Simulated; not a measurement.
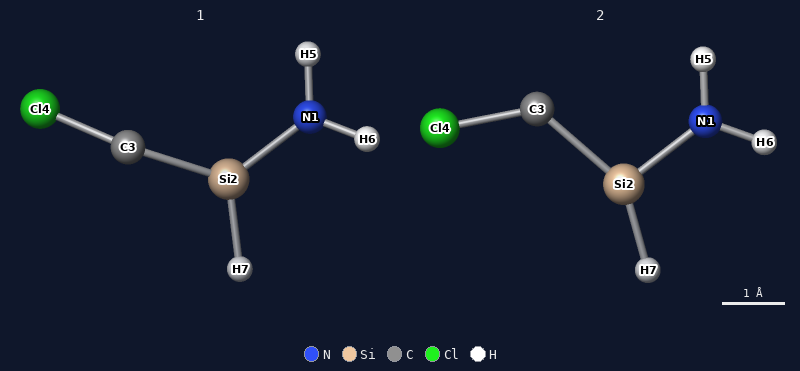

Two geometries of CH3ClNSi (charge +1), drawn at one scale. One is the start of a relaxation, the other its converged end. The picture is a ball-and-stick view, seen face on.

Level of theory: RKS B3LYP/def2-SVP. Set-up: no spin polarisation; force threshold 0.015 eV/Å; at most 40 steps.

Question: Which of the two is the end point?

Answer: Structure 1 is the relaxed one. The run was meant to prepare an end point of a later path (torsion) calculation, from a guessed geometry; whether the relaxed structure still is that end point isn't judged here. The energy falls by 45.3 kJ/mol in 29 accepted moves (30 points after the start). The largest force component goes from 0.99 to 0.015 eV/Å. The line search rejected the trial step at point 16 of the run, counted from 0. The forces were under the threshold at step 7 (counted from 0), but the run went on from there. C3 moves most after the best rigid fit: 0.68 Å. Largest moves by element: C 0.68 Å, Cl 0.32 Å, H 0.21 Å, Si 0.16 Å, N 0.11 Å. Near-neighbour distances that change, for instance: Si2–C3 1.865 → 1.772 Å, Si2–H7 1.452 → 1.470 Å, C3–Cl4 1.608 → 1.599 Å, N1–H5 1.011 → 1.019 Å. Among the angles between lasting bonds that change: C3–Si2–H7 146.5° → 114.2°, Si2–C3–Cl4 127.8° → 151.2°, N1–Si2–C3 101.2° → 121.6°. Among other motions, groups turn about Si2–C3 by about 95°.

The B3LYP/def2-SVP relaxation behind this (7 atoms in its input) took 89 s on one thread (processor not recorded). Command: `dft run input.yaml --threads 1 --pin off --max-ram 2048MiB --backend cpu --events-out ev --progress --plain --runs-dir out`. The program was a development build.
